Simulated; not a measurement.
Geometry relaxation, with input and output: Fe (part 1 of 3)

System: Fe (slab, 4 atoms in the cell).
Method: DFT, PBE, PAW with the program's default frozen-core files, scalar-relativistic, spin-polarised.

It belongs to a series of runs on one base structure; here: atoms relaxed, PAW files. Figures and captions count atoms from 1; the log counts them from 0 in places.

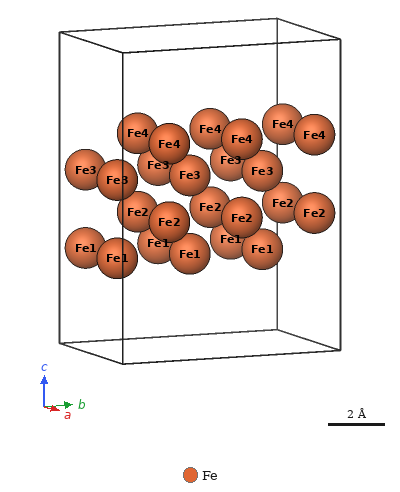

Fig. 1: The input geometry (spheres-only view of the 2 × 3 repeat of the cell, with the vacuum cut short, seen slightly off an axis; atoms are numbered from 1 in the order of the input).

Summary

```csv
quantity,value
outcome,converged
electrons treated,64
free energy,−17919.4405 eV
Fermi energy,3.669 eV
net moment of the cell,10.85 μB
integrated absolute moment,11.30 μB
final volume,138.26 Å³
largest force (length of the vector) at the end,under 0.001 eV/Å
hardware,"2 threads of Arm Neoverse N1, 24 GiB of memory available, shared host"
wall time,3.4 min (CPU time 6.6 min)
peak memory,0.59 GiB
```

The program warns: the SCF threshold is looser than advised for the printed stress; the density in the vacuum is higher than it should be, so vacuum levels may be off.

The input
```yaml
crystal:
  lattice:
    - [2.8313533356, 0.0, 0.0]
    - [0.0, 2.8313533356, 0.0]
    - [0.0, 0.0, 17.247]
  atoms:
    - { symbol: Fe, position: [0.25, 0.25, 0.3768762682], spin: 2.5 }
    - { symbol: Fe, position: [0.75, 0.75, 0.4589587558], spin: 2.5 }
    - { symbol: Fe, position: [0.25, 0.25, 0.5410412438], spin: 2.5 }
    - { symbol: Fe, position: [0.75, 0.75, 0.6231237318], spin: 2.5 }
magnetization:
  spin_polarized: true
kpoints:
  mp_grid: { grid: [14, 14, 1] }
scf:
  occupations: { method: fermi_dirac, width: 0.1 }
hamiltonian:
  xc: pbe
  pseudopotentials: { kind: paw }
output:
  forces: true
  stress: true
  eigenvalues: true
relax:
  f_tol: 0.01
  max_steps: 40
efield:
  axis: 3
  amplitude: 0
  dipole_correction: true
```

Launched with:
```bash
dft run input.yaml --threads 2 --pin off --max-ram 4096MiB --backend cpu --events-out ev --progress --plain --runs-dir out
```

What the program printed
```
Warning: output.stress: scf.convergence.dr2_threshold = 1e-7 eV (the SCF's general default) is looser than the 4e-10 eV advised for a printed stress (1e-10 eV for each atom of the cell: 4). What an SCF threshold leaves in a stress goes as its square root, and in the free energy as the threshold itself, and one threshold admits the most on a small cell: of the crystals measured, under no hybrid functional and no lock of the moments, on runs that ended without the residual-converged pass, on stresses that held no estimate of that error, the worst erred by over 100 MPa in a component at 1e-7 eV an atom and by under 5 at 1e-10. Every solve of this run answers to scf.convergence.dr2_threshold, and the tensor of one is reported: a single SCF on the reported geometry and on this run's grids (its basis.xc_grid and basis.ecutrho_ratio typed), with scf.convergence.dr2_threshold at 4e-10 eV or tighter, prints it and tightens no other solve. Else set scf.convergence.dr2_threshold to 4e-10 eV or tighter. The threshold is an SCF's pass mark: one that does not reach it within its budget of iterations ends unconverged, or closes short of it on a stop that the run arms, and scf.convergence.dr2_threshold's page says what that costs each kind of run
Engine: dft, aarch64-unknown-linux-gnu
Pseudopotentials: kind: paw
Pseudopotential: Fe, paw, valence charge 16, recommended cutoff 420 eV (normal), Fe.paw
Functional definition: PBE
  parameter kappa = 0.804
  parameter beta = 0.06672455060314922
  exchange = pbe_x(kappa = kappa, mu = beta*pi^2/3)
  correlation = pbe_c(beta = beta)
Crystal: 4 atoms, lattice volume = 138.262 Å³
Basis set: ecut = 420 eV, 2741 PW (Γ), exchange–correlation on 40×40×240 points (8 copies of the dense FFT grid, shifted against one another)
Bands: 45, of which v1, the nominal top of the filled ones, is band 32 counted from 1 (31 counted from 0)
Symmetry: 8 space group operations
k-points: 36 of 196
Non-local potential: Fe, projectors of the file, l = 0: 3, l = 1: 2, l = 2: 3, l = 3: 1
PAW form: soft (Blöchl's): semilocal exchange-correlation on the pseudo side does not see the compensation charge
PAW one-centre angular grid: Fe, 590 points (default); XC on 64 Gauss nodes
Initial density: superposition of atomic densities (neutral atoms: chi_scale 0, normalization atom)
Starting moments: Σ|m| = 10 μB on 4 of 4 sites
Initial wavefunctions: pseudopotential atomic-orbital guess
Functional: x = pbe(κ = 0.804, μ = 0.2195149727645171), c = pbe(β = 0.06672455060314922)
SCF iter   1: F=—  HF=-17918.607488 eV  |F-HF|=—  |Δ(HF+E_count)|=         —  Δρ=4.48e-2 (↑1.92e-2 ↓4.48e-2)  dr2=1.06e1  dr2_m=8.41e-1  M=10.006 μB ∫|m|=10.124 μB  β_m=1.00  ethr=3.10e-3  p=0.000 e·Å  D=1.07e-12 V/Å  ΔV_dip=-0.00 eV  dr2_dipole=9.99e-9  V_vac-E_F(+/−)=7.25/7.25 eV  ⟨swp⟩=9.9  Hψ=16524  notcnv=0  defer=48
Mixer restart at iter 1: flushing history
efield: sawtooth ramp at fractional position 0.9500 (placed from the atoms, in the widest stretch of the axis that holds none; the zero of the levels goes with the place), width 0.1000; the density the first Hamiltonian is built on has a dipole p = 0.000 e·Å; the dipole correction subtracts the counter field D = 1.07e-12 V/Å, which shifts the + side's vacuum level by -0.00 eV against the − side's; the planar-averaged density in the ramp window peaks in size at 1.1e-5 e/Å³
preconditioner: auto → LDOS  [metal: Δε(μ)=0.007 eV  Ē_g=6.450 eV  σ=0.100 eV  W_gap=0.02  n_scr=32 (ndim 8)  ℏωp=17.9 eV  f_vac=0.556  D(μ)=7.19/eV (n_scr^D=60)]
spin=Collinear: LDOS preconditioning applied to the charge; magnetization (m = ρ↑ − ρ↓) channel mixes plain (no charge-response kernel on spin).
SCF iter   2: F=—  HF=-17917.223376 eV  |F-HF|=—  |Δ(HF+E_count)|=    1.38e0  Δρ=1.44e-2 (↑1.44e-2 ↓1.18e-2)  dr2=2.12e0  dr2_m=1.10e-1  M=10.266 μB ∫|m|=10.571 μB  β_m=0.37  ethr=3.10e-3  p=0.000 e·Å  D=2.59e-5 V/Å  ΔV_dip=-0.00 eV  dr2_dipole=9.39e-8  V_vac-E_F(+/−)=5.88/5.88 eV  ⟨swp⟩=3.0  Hψ=6017  notcnv=0  defer=128
density mixer auto → msr1: a metal under ldos (density of states about μ 2.95 of a free-electron gas's, 32 screened modes)
SCF iter   3: F=—  HF=-17918.419495 eV  |F-HF|=—  |Δ(HF+E_count)|=    1.20e0  Δρ=7.21e-3 (↑7.21e-3 ↓4.86e-3)  dr2=1.77e-1  dr2_m=2.47e-2  M=10.368 μB ∫|m|=10.757 μB  β_m=0.47  ethr=3.10e-3  p=-0.000 e·Å  D=-1.79e-5 V/Å  ΔV_dip=0.00 eV  dr2_dipole=1.65e-8  V_vac-E_F(+/−)=4.79/4.79 eV  ⟨swp⟩=2.9  Hψ=5074  notcnv=0  defer=134
SCF iter   4: F=—  HF=-17919.249993 eV  |F-HF|=—  |Δ(HF+E_count)|=         —  Δρ=9.64e-3 (↑9.64e-3 ↓7.54e-3)  dr2=3.42e-2  dr2_m=8.52e-2  M=10.784 μB ∫|m|=11.203 μB  β_m=0.47  ethr=2.77e-4  p=-0.000 e·Å  D=-3.93e-5 V/Å  ΔV_dip=0.00 eV  dr2_dipole=3.50e-8  V_vac-E_F(+/−)=4.17/4.17 eV  ⟨swp⟩=3.1  Hψ=5760  notcnv=0  defer=131
SCF iter   5: F=—  HF=-17919.399357 eV  |F-HF|=—  |Δ(HF+E_count)|=   1.49e-1  Δρ=4.04e-3 (↑4.04e-3 ↓3.64e-3)  dr2=6.57e-3  dr2_m=1.68e-2  M=10.777 μB ∫|m|=11.210 μB  β_m=0.66  ethr=5.34e-5  p=-0.000 e·Å  D=-3.87e-5 V/Å  ΔV_dip=0.00 eV  dr2_dipole=3.46e-8  V_vac-E_F(+/−)=3.97/3.97 eV  ⟨swp⟩=2.4  Hψ=6610  notcnv=0  defer=129
SCF iter   6: F=—  HF=-17919.421611 eV  |F-HF|=—  |Δ(HF+E_count)|=   2.23e-2  Δρ=2.07e-3 (↑2.07e-3 ↓1.35e-3)  dr2=3.62e-3  dr2_m=2.75e-3  M=10.826 μB ∫|m|=11.259 μB  β_m=0.74  ethr=1.03e-5  p=-0.000 e·Å  D=-1.75e-5 V/Å  ΔV_dip=0.00 eV  dr2_dipole=4.57e-9  V_vac-E_F(+/−)=3.96/3.96 eV  ⟨swp⟩=2.6  Hψ=6932  notcnv=0  defer=127
SCF iter   7: F=—  HF=-17919.421014 eV  |F-HF|=—  |Δ(HF+E_count)|=   5.97e-4  Δρ=4.49e-4 (↑4.49e-4 ↓2.98e-4)  dr2=2.98e-4  dr2_m=6.84e-5  M=10.820 μB ∫|m|=11.255 μB  β_m=0.78  ethr=5.65e-6  p=-0.000 e·Å  D=-7.58e-6 V/Å  ΔV_dip=0.00 eV  dr2_dipole=2.03e-11  V_vac-E_F(+/−)=3.95/3.95 eV  ⟨swp⟩=2.2  Hψ=5422  notcnv=0  defer=127
SCF iter   8: F=—  HF=-17919.421336 eV  |F-HF|=—  |Δ(HF+E_count)|=   3.22e-4  Δρ=2.61e-4 (↑1.98e-4 ↓2.61e-4)  dr2=1.73e-4  dr2_m=9.83e-6  M=10.826 μB ∫|m|=11.262 μB  β_m=0.80  ethr=4.65e-7  p=-0.000 e·Å  D=-3.47e-6 V/Å  ΔV_dip=0.00 eV  dr2_dipole=8.91e-10  V_vac-E_F(+/−)=3.95/3.95 eV  ⟨swp⟩=2.3  Hψ=5888  notcnv=0  defer=127
SCF iter   9: F=—  HF=-17919.421403 eV  |F-HF|=—  |Δ(HF+E_count)|=   6.68e-5  Δρ=9.48e-5 (↑8.72e-5 ↓9.48e-5)  dr2=1.25e-5  dr2_m=7.69e-6  M=10.828 μB ∫|m|=11.265 μB  β_m=0.83  ethr=2.70e-7  p=-0.000 e·Å  D=-7.73e-7 V/Å  ΔV_dip=0.00 eV  dr2_dipole=2.33e-10  V_vac-E_F(+/−)=3.96/3.96 eV  ⟨swp⟩=2.5  Hψ=5320  notcnv=0  defer=127
SCF iter  10: F=—  HF=-17919.421409 eV  |F-HF|=—  |Δ(HF+E_count)|=   6.17e-6  Δρ=2.56e-5 (↑1.61e-5 ↓2.56e-5)  dr2=2.73e-6  dr2_m=3.18e-7  M=10.830 μB ∫|m|=11.266 μB  β_m=0.84  ethr=1.95e-8  p=-0.000 e·Å  D=-4.02e-7 V/Å  ΔV_dip=0.00 eV  dr2_dipole=2.36e-10  V_vac-E_F(+/−)=3.96/3.96 eV  ⟨swp⟩=2.8  Hψ=5927  notcnv=0  defer=127
SCF iter  11: F=—  HF=-17919.421409 eV  |F-HF|=—  |Δ(HF+E_count)|=   1.90e-7  Δρ=1.38e-5 (↑1.38e-5 ↓1.35e-5)  dr2=6.05e-7  dr2_m=1.05e-7  M=10.830 μB ∫|m|=11.266 μB  β_m=0.74  ethr=4.27e-9  p=0.000 e·Å  D=9.75e-7 V/Å  ΔV_dip=-0.00 eV  dr2_dipole=7.43e-10  V_vac-E_F(+/−)=3.96/3.96 eV  ⟨swp⟩=2.0  Hψ=4389  notcnv=0  defer=127
SCF iter  12: F=-17919.421409 eV  HF=-17919.421409 eV  |F-HF|=2.38e-8  |Δ(HF+E_count)|=   1.15e-7  Δρ=4.41e-6 (↑3.32e-6 ↓4.41e-6)  dr2=4.65e-8  dr2_m=4.81e-9  M=10.830 μB ∫|m|=11.266 μB  ethr=9.45e-10  p=-0.000 e·Å  D=-4.02e-7 V/Å  ΔV_dip=0.00 eV  dr2_dipole=1.28e-9  V_vac-E_F(+/−)=3.96/3.96 eV  ⟨swp⟩=11.7  Hψ=15898  notcnv=0
WARN: efield: at this solve's end the planar-averaged density reaches 1.38e-5 e/Å³ inside the ramp window [0.8920, 0.1080] (bound 1e-5 e/Å³), and -9.27e-6 e/Å³ on another of its planes; the window's nearer edge stands 4.64 Å from this solve's nearest atom along the axis. Its work functions, free energy, forces, stress, dipole, levels and responses can be off, and this figure does not tell by how much. A short vacuum, a low `basis.ecutwfc` or `basis.ecutrho_ratio` and negative occupations (`scf.occupations.method`) can put density there. See the manual's quickstart, § The vacuum guard
SCF 1 converged in 12 iterations: F = -17919.421409 eV  dr2 = 4.65e-8
  greatest PAW one-centre occupation: 1.003 electrons in one spin orbital (limit 2), on the Fe atom at site 0 (counted from 0), in its partial waves of l = 1
relax step   1: F+E_penalty+E_count = -17919.42140884 eV  Δ(F+E_penalty+E_count) = +0.000e0 eV  max|allowed force component| = 4.995e-1 eV/Å  Δτ_max = 0.0000 Å  (12 SCF iters, dr2 threshold 2.50e-6 eV, accepted)
Initial density: handed on by an earlier stage of this run
Starting moments: Σ|m| = 10 μB on 4 of 4 sites; this step starts from the density that it was given
Initial wavefunctions: those handed on with the density
iter 1 solved again at ethr=2.01e-5 eV; its pass at ethr=3.10e-3 eV (dr2=1.29e-2 eV) is discarded
SCF iter   1: F=—  HF=-17919.433580 eV  |F-HF|=—  |Δ(HF+E_count)|=         —  Δρ=2.47e-3 (↑1.55e-3 ↓2.47e-3)  dr2=1.23e-2  dr2_m=4.33e-3  M=10.854 μB ∫|m|=11.296 μB  β_m=1.00  ethr=2.01e-5  p=-0.000 e·Å  D=-4.02e-7 V/Å  ΔV_dip=0.00 eV  dr2_dipole=3.34e-11  V_vac-E_F(+/−)=3.98/3.98 eV  ⟨swp⟩=2.0  Hψ=10228  notcnv=0  defer=130
efield: sawtooth ramp at fractional position 0.9500 (handed on by an earlier solve), width 0.1000; the density the first Hamiltonian is built on has a dipole p = -0.000 e·Å; the dipole correction subtracts the counter field D = -4.02e-7 V/Å, which shifts the + side's vacuum level by +0.00 eV against the − side's; the planar-averaged density in the ramp window peaks in size at 1.3e-5 e/Å³
preconditioner: auto → LDOS  [metal: Δε(μ)=0.005 eV  Ē_g=5.904 eV  σ=0.100 eV  W_gap=0.01  n_scr=32 (ndim 8)  ℏωp=17.9 eV  f_vac=0.571  D(μ)=5.61/eV (n_scr^D=50)]
spin=Collinear: LDOS preconditioning applied to the charge; magnetization (m = ρ↑ − ρ↓) channel mixes plain (no charge-response kernel on spin).
SCF iter   2: F=—  HF=-17919.434136 eV  |F-HF|=—  |Δ(HF+E_count)|=   5.56e-4  Δρ=6.53e-4 (↑6.09e-4 ↓6.53e-4)  dr2=3.23e-3  dr2_m=2.32e-5  M=10.859 μB ∫|m|=11.302 μB  β_m=0.33  ethr=1.92e-5  p=-0.000 e·Å  D=-4.77e-7 V/Å  ΔV_dip=0.00 eV  dr2_dipole=7.35e-14  V_vac-E_F(+/−)=3.98/3.98 eV  ⟨swp⟩=1.7  Hψ=3980  notcnv=0  defer=130
density mixer auto → msr1: a metal under ldos (density of states about μ 2.61 of a free-electron gas's, 32 screened modes)
SCF iter   3: F=—  HF=-17919.434120 eV  |F-HF|=—  |Δ(HF+E_count)|=   1.54e-5  Δρ=6.39e-4 (↑6.39e-4 ↓2.61e-4)  dr2=4.74e-4  dr2_m=1.67e-4  M=10.863 μB ∫|m|=11.306 μB  β_m=0.56  ethr=5.05e-6  p=-0.000 e·Å  D=-6.51e-7 V/Å  ΔV_dip=0.00 eV  dr2_dipole=1.20e-10  V_vac-E_F(+/−)=3.98/3.98 eV  ⟨swp⟩=1.5  Hψ=3518  notcnv=0  defer=130
SCF iter   4: F=—  HF=-17919.434508 eV  |F-HF|=—  |Δ(HF+E_count)|=   3.87e-4  Δρ=1.86e-4 (↑6.84e-5 ↓1.86e-4)  dr2=6.91e-5  dr2_m=8.64e-6  M=10.865 μB ∫|m|=11.309 μB  β_m=0.63  ethr=7.40e-7  p=-0.000 e·Å  D=-1.53e-7 V/Å  ΔV_dip=0.00 eV  dr2_dipole=2.12e-11  V_vac-E_F(+/−)=3.97/3.97 eV  ⟨swp⟩=2.2  Hψ=4727  notcnv=0  defer=130
SCF iter   5: F=—  HF=-17919.434528 eV  |F-HF|=—  |Δ(HF+E_count)|=   2.02e-5  Δρ=9.84e-5 (↑9.84e-5 ↓7.45e-5)  dr2=2.14e-5  dr2_m=2.57e-6  M=10.865 μB ∫|m|=11.309 μB  β_m=0.60  ethr=1.08e-7  p=-0.000 e·Å  D=-6.46e-8 V/Å  ΔV_dip=0.00 eV  dr2_dipole=2.55e-12  V_vac-E_F(+/−)=3.97/3.97 eV  ⟨swp⟩=2.7  Hψ=5970  notcnv=0  defer=130
SCF iter   6: F=—  HF=-17919.434528 eV  |F-HF|=—  |Δ(HF+E_count)|=   1.20e-7  Δρ=4.17e-5 (↑1.24e-5 ↓4.17e-5)  dr2=2.35e-6  dr2_m=6.34e-7  M=10.864 μB ∫|m|=11.309 μB  β_m=0.80  ethr=3.34e-8  p=-0.000 e·Å  D=-9.37e-8 V/Å  ΔV_dip=0.00 eV  dr2_dipole=1.09e-11  V_vac-E_F(+/−)=3.96/3.96 eV  ⟨swp⟩=2.1  Hψ=4491  notcnv=0  defer=130
SCF iter   7: F=-17919.434519 eV  HF=-17919.434529 eV  |F-HF|=9.70e-6  |Δ(HF+E_count)|=   1.06e-6  Δρ=4.41e-5 (↑4.41e-5 ↓4.20e-5)  dr2=9.85e-6  dr2_m=2.32e-7  M=10.865 μB ∫|m|=11.309 μB  ethr=3.67e-9  p=0.000 e·Å  D=9.62e-8 V/Å  ΔV_dip=-0.00 eV  dr2_dipole=5.12e-11  V_vac-E_F(+/−)=3.96/3.96 eV  ⟨swp⟩=9.3  Hψ=15045  notcnv=0
WARN: efield: at this solve's end the planar-averaged density reaches 1.30e-5 e/Å³ inside the ramp window [0.8920, 0.1080] (bound 1e-5 e/Å³); the window's nearer edge stands 4.62 Å from this solve's nearest atom along the axis. Its work functions, free energy, forces, stress, dipole, levels and responses can be off, and this figure does not tell by how much. A short vacuum, a low `basis.ecutwfc` or `basis.ecutrho_ratio` and negative occupations (`scf.occupations.method`) can put density there. See the manual's quickstart, § The vacuum guard
SCF 2 converged in 7 iterations: F = -17919.434519 eV  dr2 = 9.85e-6
  greatest PAW one-centre occupation: 1.003 electrons in one spin orbital (limit 2), on the Fe atom at site 3 (counted from 0), in its partial waves of l = 1
relax step   2: F+E_penalty+E_count = -17919.43451950 eV  Δ(F+E_penalty+E_count) = -1.311e-2 eV  max|allowed force component| = 2.806e-1 eV/Å  Δτ_max = 0.0178 Å  (7 SCF iters, dr2 threshold 1.56e-5 eV, accepted)
```
